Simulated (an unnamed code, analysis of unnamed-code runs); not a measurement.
## Preparing Li2O (Fm-3m) as a host crystal

Aim: the runs on the perfect crystal Li2O (Fm-3m) that a defect calculation needs first.

Main program and level: unnamed code; plane-wave PAW DFT, PBE; single point of the host's primitive cell on a dense mesh, in the first sound run; inputs show where later runs differ.

### Step 1. Set-up

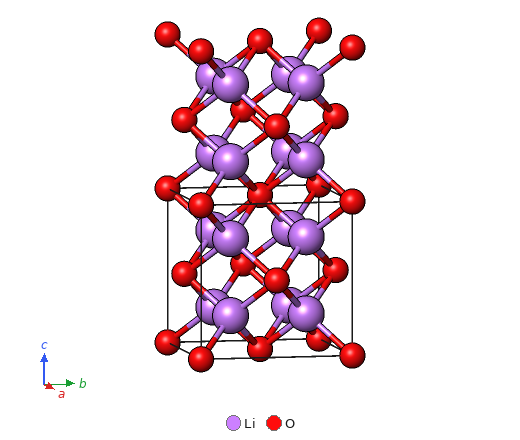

Start, viewed slightly off an axis; lithium purple, oxygen red. 1×1×2 cells are drawn. This picture shows the conventional cell, with its axes. Some periodic images of atoms are drawn too.

### Step 2. Primitive cell on a dense mesh

A dense mesh gives the host's converged energy, against which the supercell's sampling is tested.

Input file dense/input.yaml:

```yaml
crystal:
  lattice:
    - [0.0, 2.3128671702, 2.3128671702]
    - [2.3128671702, 0.0, 2.3128671702]
    - [2.3128671702, 2.3128671702, 0.0]
  atoms:
    - { symbol: Li, position: [0.75, 0.75, 0.75] }
    - { symbol: Li, position: [0.25, 0.25, 0.25] }
    - { symbol: O, position: [0.0, 0.0, 0.0] }
basis:
  ecutwfc: 420
  xc_grid: 2
hamiltonian:
  xc: pbe
kpoints:
  mp_grid: { grid: [10, 10, 10] }
scf:
  occupations: { method: fermi_dirac, width: 0.01 }
  max_iter: 80
```

Started as:

```sh
dft run input.yaml --threads 4 --pin off --max-ram 18841MiB --backend cpu --events-out ev --progress --plain --runs-dir out
```

Numbers of over 12 decimals in the logs are rounded to 6 here.

The log of the run:

```text
Engine: dft, aarch64-unknown-linux-gnu
Pseudopotentials: kind: paw
Pseudopotential: Li, paw, valence charge 3, recommended cutoff 420 eV (normal), Li.paw
Pseudopotential: O, paw, valence charge 6, recommended cutoff 420 eV (normal), O.paw
Functional definition: PBE
  parameter kappa = 0.804
  parameter beta = 0.066725
  exchange = pbe_x(kappa = kappa, mu = beta*pi^2/3)
  correlation = pbe_c(beta = beta)
Crystal: 3 atoms, lattice volume = 24.745 Å³
Basis set: ecut = 420 eV, 531 PW (Γ), exchange–correlation on 48×48×48 points (8 copies of the dense FFT grid, shifted against one another)
Bands: 10, of which v1, the nominal top of the filled ones, is band 6 counted from 1 (5 counted from 0)
Symmetry: 48 space group operations
Space group: Fm-3m (ITA 225), of the structure as read, at distance tolerance 2.9e-5 Å
k-points: 47 of 1000
Non-local potential: Li, projectors of the file, l = 0: 3, l = 1: 2, l = 2: 1
Non-local potential: O, projectors of the file, l = 0: 2, l = 1: 2, l = 2: 1
PAW form: soft (Blöchl's): semilocal exchange-correlation on the pseudo side does not see the compensation charge
PAW one-centre angular grid: Li, 110 points (default); XC on 64 Gauss nodes
PAW one-centre angular grid: O, 110 points (default); XC on 64 Gauss nodes
Initial density: superposition of atomic densities (neutral atoms: chi_scale 0, normalization atom), corrected by the library's trained network
Initial wavefunctions: pseudopotential atomic-orbital guess
Functional: x = pbe(κ = 0.804, μ = 0.219515), c = pbe(β = 0.066725)
SCF iter   1: F=—  HF=-979.862737 eV  |F-HF|=—  |Δ(HF+E_count)|=         —  Δρ=4.93e-4  dr2=1.02e-5  ethr=1.77e-3  ⟨swp⟩=5.8  Hψ=2697  notcnv=0
preconditioner: auto → none  [insulator: Δε(μ)=4.980 eV  Ē_g=15.880 eV  σ=0.010 eV  W_gap=1.00  n_scr=8 (ndim 8)  ℏωp=21.1 eV  f_vac=0.000  D(μ)=0.00/eV (n_scr^D=0)  ε∞_Penn≈2.8]
SCF iter   2: F=—  HF=-979.862727 eV  |F-HF|=—  |Δ(HF+E_count)|=   9.78e-6  Δρ=5.75e-4  dr2=6.37e-5  ethr=8.51e-8  ⟨swp⟩=2.2  Hψ=1307  notcnv=0
SCF iter   3: F=—  HF=-979.862733 eV  |F-HF|=—  |Δ(HF+E_count)|=   6.36e-6  Δρ=2.51e-4  dr2=1.21e-5  ethr=8.51e-8  ⟨swp⟩=2.0  Hψ=658  notcnv=0
SCF iter   4: F=—  HF=-979.862740 eV  |F-HF|=—  |Δ(HF+E_count)|=   7.07e-6  Δρ=4.10e-5  dr2=1.82e-7  ethr=8.51e-8  ⟨swp⟩=2.0  Hψ=658  notcnv=0
iter 5 did not close the SCF: its close was put off for the readings that it lacked (scf_convergence_deferred on its scf_iter line)
SCF iter   5: F=-979.862740 eV  HF=-979.862740 eV  |F-HF|=1.06e-8  |Δ(HF+E_count)|=   2.79e-8  Δρ=9.04e-6  dr2=1.44e-8  ethr=1.51e-9  ⟨swp⟩=2.2  Hψ=601  notcnv=0
SCF iter   6: F=-979.862740 eV  HF=-979.862740 eV  |F-HF|=1.14e-9  |Δ(HF+E_count)|=   2.35e-9  Δρ=2.72e-6  dr2=1.46e-9  ethr=1.20e-10  ⟨swp⟩=1.0  Hψ=1179  notcnv=0
SCF 1 converged in 6 iterations: F = -979.862740 eV  dr2 = 1.46e-9
  greatest PAW one-centre occupation: 1.000 electrons in one spin orbital (limit 2), on the Li atom at site 1 (counted from 0), in its partial waves of l = 0
SCF converged after 6 iterations
Free energy (F): -979.862740 eV
Harris-Foulkes:  -979.862740 eV  (|F-HF|=1.14e-9)
Internal energy: -979.862740 eV  (E = F + TS)
E sigma→0 (E₀):  -979.862740 eV
Fermi energy:    5.395218 eV
--- Per-component energies (eV) ---
  E_band       = -174.047882
  E_kinetic    = 222.565190
  E_local      = -569.037826  (includes V_loc(G=0)·N_el)
  E_nonlocal   = -18.099375
  E_hartree    = 188.208915
  E_xc         = -97.536915
  E_vxc        = -124.821906  (∫ρ·V_xc dr)
  E_paw        = -200.210020  (= ΣΔE_a)
  E_vpaw       = -61.073644  (= ΣTr[D̂ρ^β])
  E_aug_tail   = 0.002613  (compensation charges beyond the density's cutoff)
  E_ewald      = -505.755323
  E_smearing   = -0.000000  (= −TS)
  E_closure    = 0.000000  (closes the sum)
  Σ components = -979.862740   (vs F -979.862740, Δ=0.00e0)
```

Run time: 0.74 s. Hardware: 4 threads of Arm Neoverse V2, shared host; peak memory 0.25 GiB.

In the SCF lines HF is the Harris–Foulkes energy and dr2 the Hartree energy of the density residual, in eV; the loop may stop once dr2 is under the threshold and the program's other checks hold. Hψ counts applications of the Hamiltonian.

### Step 3. Self-consistent run

This step: plane-wave PAW DFT, PBE; single point of the defect-free supercell, a test of its k-points (unnamed code).

System of this step: Li2O (Fm-3m). The cell holds 192 atoms: 128 Li and 64 O. Its edges and angles: a = 13.084 Å, b = 13.084 Å, c = 13.084 Å, α = 60.0°, β = 60.0°, γ = 60.0°.

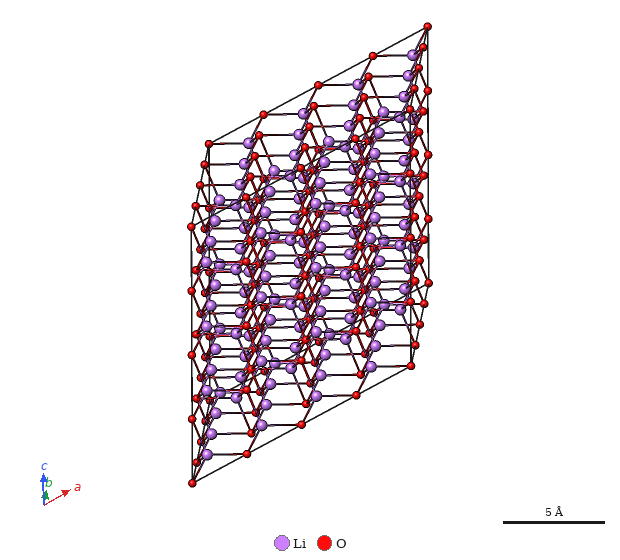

The cell of this step (lithium purple, oxygen red). Some periodic images of atoms are drawn too.

Input file pristine.sampling/input.yaml:

```yaml
crystal:
  lattice:
    - [0.0, 9.2514686808, 9.2514686808]
    - [9.2514686808, 0.0, 9.2514686808]
    - [9.2514686808, 9.2514686808, 0.0]
  atoms:
    - { symbol: Li, position: [0.1875, 0.1875, 0.1875] }
    - { symbol: Li, position: [0.0625, 0.0625, 0.0625] }
    - { symbol: O, position: [0.0, 0.0, 0.0] }
    - { symbol: Li, position: [0.1875, 0.1875, 0.4375] }
    - { symbol: Li, position: [0.0625, 0.0625, 0.3125] }
    - { symbol: O, position: [0.0, 0.0, 0.25] }
    - { symbol: Li, position: [0.1875, 0.1875, 0.6875] }
    - { symbol: Li, position: [0.0625, 0.0625, 0.5625] }
    - { symbol: O, position: [0.0, 0.0, 0.5] }
    - { symbol: Li, position: [0.1875, 0.1875, 0.9375] }
    - { symbol: Li, position: [0.0625, 0.0625, 0.8125] }
    - { symbol: O, position: [0.0, 0.0, 0.75] }
    - { symbol: Li, position: [0.1875, 0.4375, 0.1875] }
    - { symbol: Li, position: [0.0625, 0.3125, 0.0625] }
    - { symbol: O, position: [0.0, 0.25, 0.0] }
    - { symbol: Li, position: [0.1875, 0.4375, 0.4375] }
    - { symbol: Li, position: [0.0625, 0.3125, 0.3125] }
    - { symbol: O, position: [0.0, 0.25, 0.25] }
    - { symbol: Li, position: [0.1875, 0.4375, 0.6875] }
    - { symbol: Li, position: [0.0625, 0.3125, 0.5625] }
    - { symbol: O, position: [0.0, 0.25, 0.5] }
    - { symbol: Li, position: [0.1875, 0.4375, 0.9375] }
    - { symbol: Li, position: [0.0625, 0.3125, 0.8125] }
    - { symbol: O, position: [0.0, 0.25, 0.75] }
    - { symbol: Li, position: [0.1875, 0.6875, 0.1875] }
    - { symbol: Li, position: [0.0625, 0.5625, 0.0625] }
    - { symbol: O, position: [0.0, 0.5, 0.0] }
    - { symbol: Li, position: [0.1875, 0.6875, 0.4375] }
    - { symbol: Li, position: [0.0625, 0.5625, 0.3125] }
    - { symbol: O, position: [0.0, 0.5, 0.25] }
[... 156 atom lines left out ...]
    - { symbol: Li, position: [0.9375, 0.9375, 0.6875] }
    - { symbol: Li, position: [0.8125, 0.8125, 0.5625] }
    - { symbol: O, position: [0.75, 0.75, 0.5] }
    - { symbol: Li, position: [0.9375, 0.9375, 0.9375] }
    - { symbol: Li, position: [0.8125, 0.8125, 0.8125] }
    - { symbol: O, position: [0.75, 0.75, 0.75] }
basis:
  ecutwfc: 420
  xc_grid: 2
hamiltonian:
  xc: pbe
kpoints:
  mp_grid: { grid: [1, 1, 1] }
scf:
  occupations: { method: fermi_dirac, width: 0.01 }
  max_iter: 80
```

The log of the run:

```text
[...]
Crystal: 192 atoms, lattice volume = 1583.660 Å³
Basis set: ecut = 420 eV, 30923 PW (Γ), exchange–correlation on 180×180×180 points (8 copies of the dense FFT grid, shifted against one another)
Bands: 576, of which v1, the nominal top of the filled ones, is band 384 counted from 1 (383 counted from 0)
Symmetry: 3072 space group operations
[...]
k-points: 1
[...]
SCF iter   1: F=—  HF=-62711.052921 eV  |F-HF|=—  |Δ(HF+E_count)|=         —  Δρ=5.31e-4  dr2=1.22e-3  ethr=1.77e-3  ⟨swp⟩=5.0  Hψ=2234  notcnv=0  defer=41
[...]
SCF iter   3: F=—  HF=-62711.041589 eV  |F-HF|=—  |Δ(HF+E_count)|=   3.75e-3  Δρ=4.38e-5  dr2=2.81e-5  ethr=3.69e-8  ⟨swp⟩=2.0  Hψ=648  notcnv=0  defer=57
automatic band count: iteration 3 solves 445 bands in place of 576: the levels show a gap, and the empty bands left out lie too high to hold charge; the band table lists the bands solved (type scf.n_extra_bands for more)
SCF iter   4: F=—  HF=-62711.041603 eV  |F-HF|=—  |Δ(HF+E_count)|=   1.30e-5  Δρ=1.37e-5  dr2=2.87e-6  ethr=3.65e-9  ⟨swp⟩=2.0  Hψ=561  notcnv=0  defer=57
[...]
SCF iter   6: F=-62711.041603 eV  HF=-62711.041603 eV  |F-HF|=3.71e-10  |Δ(HF+E_count)|=   6.89e-9  Δρ=7.78e-7  dr2=4.61e-9  ethr=2.69e-12  ⟨swp⟩=1.0  Hψ=1146  notcnv=0
SCF 1 converged in 6 iterations: F = -62711.041603 eV  dr2 = 4.61e-9
[...]
SCF converged after 6 iterations
Free energy (F): -62711.041603 eV
[...]
Internal energy: -62711.041603 eV  (E = F + TS)
E sigma→0 (E₀):  -62711.041603 eV
Fermi energy:    5.397820 eV
[...]
```

Wall time 17 s (4 threads); peak memory 2.4 GiB; 64 s of CPU time.

This step gave:

```yaml
energy_over_dense_mesh: 9.05e-4 eV/atom
```

### Step 4. Defect free supercell relaxed from its symmetric sites

This cell, the one that will hold the defects, is built from the relaxed host. Symmetry fixes every atom, so this run gives the energy of the symmetric cell at the supercell's k-points, the reference for the test of stability.

This step: plane-wave PAW DFT, PBE; relaxation of the defect-free supercell from its symmetric sites (unnamed code).

pristine.symmetric/input.yaml, as its differences from pristine.sampling/input.yaml of step 3:

```diff
@@ -53 +53,12 @@
   max_iter: 80
+output:
+  forces: true
+relax:
+  f_tol: 0.01
+  max_steps: 60
+  escape_saddle: false
+checkpoint:
+  write: "../pristine.symmetric.run"
+  compress: false
+  write_wavefunctions: false
+  write_every: 100000
```

The log of the run:

```text
[... repeated set-up lines and file paths are left out, and long positions are rounded to six places ...]
[...]
Crystal: 192 atoms, lattice volume = 1583.660 Å³
Basis set: ecut = 420 eV, 30923 PW (Γ), exchange–correlation on 180×180×180 points (8 copies of the dense FFT grid, shifted against one another)
Bands: 576, of which v1, the nominal top of the filled ones, is band 384 counted from 1 (383 counted from 0)
Symmetry: 3072 space group operations
[...]
k-points: 1
[...]
SCF iter   1: F=—  HF=-62711.052921 eV  |F-HF|=—  |Δ(HF+E_count)|=         —  Δρ=5.31e-4  dr2=1.22e-3  ethr=1.77e-3  ⟨swp⟩=5.0  Hψ=2234  notcnv=0  defer=41
[...]
SCF iter   6: F=-62711.041603 eV  HF=-62711.041603 eV  |F-HF|=6.11e-10  |Δ(HF+E_count)|=   4.38e-9  Δρ=7.82e-7  dr2=4.64e-9  ethr=2.56e-12  ⟨swp⟩=1.0  Hψ=1277  notcnv=0
SCF 1 converged in 6 iterations: F = -62711.041603 eV  dr2 = 4.64e-9
[...]
relax step   1: F+E_penalty+E_count = -62711.04160341 eV  Δ(F+E_penalty+E_count) = +0.000e0 eV  max|allowed force component| = 1.860e-24 eV/Å  Δτ_max = 0.0000 Å  (6 SCF iters, accepted)
SCF converged after 6 iterations
Free energy (F): -62711.041603 eV
[...]
Internal energy: -62711.041603 eV  (E = F + TS)
E sigma→0 (E₀):  -62711.041603 eV
Fermi energy:    5.397820 eV
[...]
--- Relaxed structure (1 steps of the walk, 1 accepted, 0 SCFs on fresh bases) ---
  F+E_penalty+E_count = -62711.04160341 eV   max|allowed force component| = 1.860e-24 eV/Å
  atoms:
    - { symbol: Li, position: [0.1875, 0.1875, 0.1875] }
    - { symbol: Li, position: [0.0625, 0.0625, 0.0625] }
    - { symbol: O, position: [0.0, 0.0, 0.0] }
    - { symbol: Li, position: [0.1875, 0.1875, 0.437500] }
    - { symbol: Li, position: [0.0625, 0.0625, 0.312500] }
    - { symbol: O, position: [0.0, 0.0, 0.25] }
    - { symbol: Li, position: [0.1875, 0.1875, 0.6875] }
    - { symbol: Li, position: [0.0625, 0.0625, 0.5625] }
    - { symbol: O, position: [0.0, 0.0, 0.5] }
    - { symbol: Li, position: [0.1875, 0.1875, 0.9375] }
    - { symbol: Li, position: [0.0625, 0.0625, 0.8125] }
    - { symbol: O, position: [0.0, 0.0, 0.75] }
    - { symbol: Li, position: [0.1875, 0.437500, 0.1875] }
    - { symbol: Li, position: [0.0625, 0.312500, 0.062500] }
    - { symbol: O, position: [0.0, 0.25, 0.0] }
    - { symbol: Li, position: [0.187500, 0.4375, 0.437500] }
    - { symbol: Li, position: [0.062500, 0.3125, 0.3125] }
    - { symbol: O, position: [0.0, 0.25, 0.25] }
    - { symbol: Li, position: [0.187500, 0.437500, 0.6875] }
    - { symbol: Li, position: [0.062500, 0.3125, 0.5625] }
    - { symbol: O, position: [0.0, 0.25, 0.5] }
    - { symbol: Li, position: [0.187500, 0.437500, 0.9375] }
    - { symbol: Li, position: [0.062500, 0.3125, 0.8125] }
    - { symbol: O, position: [0.0, 0.25, 0.75] }
    - { symbol: Li, position: [0.1875, 0.6875, 0.1875] }
    - { symbol: Li, position: [0.0625, 0.5625, 0.0625] }
    - { symbol: O, position: [0.0, 0.5, 0.0] }
    - { symbol: Li, position: [0.187500, 0.6875, 0.4375] }
    - { symbol: Li, position: [0.062500, 0.5625, 0.3125] }
    - { symbol: O, position: [0.0, 0.5, 0.25] }
    - { symbol: Li, position: [0.1875, 0.6875, 0.6875] }
    - { symbol: Li, position: [0.0625, 0.5625, 0.5625] }
    - { symbol: O, position: [0.0, 0.5, 0.5] }
    - { symbol: Li, position: [0.1875, 0.6875, 0.9375] }
    - { symbol: Li, position: [0.0625, 0.5625, 0.8125] }
    - { symbol: O, position: [1.1102230246251565e-16, 0.500000, 0.750000] }
    - { symbol: Li, position: [0.1875, 0.9375, 0.1875] }
    - { symbol: Li, position: [0.0625, 0.8125, 0.0625] }
    - { symbol: O, position: [0.0, 0.75, 0.0] }
    - { symbol: Li, position: [0.187500, 0.9375, 0.4375] }
    - { symbol: Li, position: [0.0625, 0.8125, 0.3125] }
    - { symbol: O, position: [0.0, 0.75, 0.25] }
    - { symbol: Li, position: [0.1875, 0.9375, 0.6875] }
    - { symbol: Li, position: [0.0625, 0.8125, 0.5625] }
    - { symbol: O, position: [1.1102230246251565e-16, 0.750000, 0.500000] }
    - { symbol: Li, position: [0.1875, 0.9375, 0.9375] }
    - { symbol: Li, position: [0.0625, 0.8125, 0.8125] }
    - { symbol: O, position: [0.0, 0.75, 0.75] }
    - { symbol: Li, position: [0.437500, 0.1875, 0.1875] }
    - { symbol: Li, position: [0.312500, 0.0625, 0.062500] }
    - { symbol: O, position: [0.25, 0.0, 0.0] }
    - { symbol: Li, position: [0.4375, 0.187500, 0.437500] }
    - { symbol: Li, position: [0.3125, 0.062500, 0.3125] }
    - { symbol: O, position: [0.25, 0.0, 0.25] }
    - { symbol: Li, position: [0.437500, 0.187500, 0.6875] }
    - { symbol: Li, position: [0.3125, 0.062500, 0.5625] }
    - { symbol: O, position: [0.25, 0.0, 0.5] }
    - { symbol: Li, position: [0.437500, 0.187500, 0.9375] }
    - { symbol: Li, position: [0.3125, 0.062500, 0.8125] }
    - { symbol: O, position: [0.25, 0.0, 0.75] }
[...]
- { symbol: O, position: [0.25, 0.25, 0.0] }
[...]
- { symbol: O, position: [0.25, 0.25, 0.25] }
[...]
- { symbol: O, position: [0.25, 0.25, 0.5] }
[...]
- { symbol: O, position: [0.25, 0.25, 0.75] }
[...]
- { symbol: O, position: [0.25, 0.5, 0.0] }
[...]
- { symbol: O, position: [0.25, 0.5, 0.25] }
[...]
- { symbol: O, position: [0.25, 0.5, 0.5] }
[...]
- { symbol: O, position: [0.250000, 0.500000, 0.75] }
[...]
- { symbol: O, position: [0.25, 0.75, 0.0] }
[...]
- { symbol: O, position: [0.25, 0.75, 0.25] }
[...]
- { symbol: O, position: [0.250000, 0.750000, 0.500000] }
[...]
- { symbol: O, position: [0.25, 0.75, 0.75] }
[...]
- { symbol: O, position: [0.5, 0.0, 0.0] }
[...]
- { symbol: O, position: [0.5, 0.0, 0.25] }
[...]
- { symbol: O, position: [0.5, 0.0, 0.5] }
[...]
- { symbol: O, position: [0.500000, 1.1102230246251565e-16, 0.750000] }
[...]
- { symbol: O, position: [0.5, 0.25, 0.0] }
[...]
- { symbol: O, position: [0.5, 0.25, 0.25] }
[...]
- { symbol: O, position: [0.5, 0.25, 0.5] }
[...]
- { symbol: O, position: [0.500000, 0.250000, 0.75] }
[...]
- { symbol: O, position: [0.75, 0.25, 0.0] }
[...]
- { symbol: O, position: [0.75, 0.25, 0.25] }
[...]
- { symbol: O, position: [0.750000, 0.250000, 0.500000] }
[...]
- { symbol: O, position: [0.75, 0.25, 0.75] }
[...]
- { symbol: O, position: [0.750000, 0.500000, 1.1102230246251565e-16] }
[...]
- { symbol: O, position: [0.750000, 0.500000, 0.250000] }
    - { symbol: Li, position: [0.9375, 0.6875, 0.6875] }
    - { symbol: Li, position: [0.8125, 0.5625, 0.5625] }
    - { symbol: O, position: [0.750000, 0.5, 0.500000] }
    - { symbol: Li, position: [0.9375, 0.6875, 0.9375] }
    - { symbol: Li, position: [0.8125, 0.5625, 0.8125] }
    - { symbol: O, position: [0.75, 0.500000, 0.750000] }
    - { symbol: Li, position: [0.9375, 0.9375, 0.1875] }
    - { symbol: Li, position: [0.8125, 0.8125, 0.0625] }
    - { symbol: O, position: [0.75, 0.75, 0.0] }
    - { symbol: Li, position: [0.9375, 0.9375, 0.4375] }
    - { symbol: Li, position: [0.8125, 0.8125, 0.3125] }
    - { symbol: O, position: [0.75, 0.75, 0.25] }
    - { symbol: Li, position: [0.9375, 0.9375, 0.6875] }
    - { symbol: Li, position: [0.8125, 0.8125, 0.5625] }
    - { symbol: O, position: [0.75, 0.75, 0.500000] }
    - { symbol: Li, position: [0.9375, 0.9375, 0.9375] }
    - { symbol: Li, position: [0.8125, 0.8125, 0.8125] }
    - { symbol: O, position: [0.75, 0.75, 0.75] }
```

Elapsed: 19 s, on 4 threads; peak memory 2.5 GiB; 73 s of CPU time.

The forces vanish from the start, and no atom moves.

(Part 1 of 2 ends here.)

[Logs are printed without paths, hosts, clocks, repeated set-up lines and the standing remarks that a program may print on its own settings, such as how far it seeks lower states.]

[Hosts, paths, dates, database ids (printed as entryN), source tags and the programs' standing remarks are cut or masked in the printed files.]

[Runs of the host that timed out are not shown.]

[For some hosts the program warned that the k-mesh of the response run may be too coarse for force constants and the static dielectric constant; such warnings are not always shown.]
